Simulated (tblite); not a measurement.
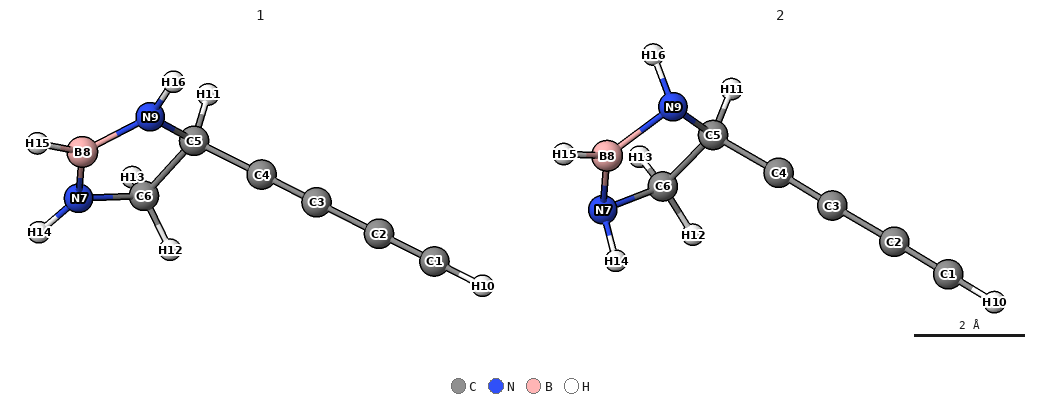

Two geometries of C$_{6}$H$_{7}$BN$_{2}$, drawn at one scale. One is the start of a relaxation, the other its converged end. A ball-and-stick model, seen from a free direction.

Computed with GFN2-xTB geometry optimisation, gas phase in tblite. 

Q: Which one is relaxed?

A: Structure 1 is the relaxed one. The atom that moves furthest after the best rigid fit is H14 (1.37 Å). Largest moves by element: H 1.37 Å, C 0.26 Å, N 0.22 Å, B 0.12 Å. Some distances before and after: B8–N9 1.506 → 1.403 Å, N7–H14 1.050 → 1.004 Å, N9–H16 1.045 → 1.004 Å, C2–C3 1.394 → 1.359 Å. Bond angles that change, for instance: B8–N9–H16 106.0° → 130.4°, C6–N7–B8 102.1° → 112.6°, C5–N9–B8 102.3° → 112.4°. The energy falls by 123.6 kJ/mol in 112 geometry steps. Cost: 0.61 s on 1 thread of Arm Neoverse V2, with other jobs on the host.
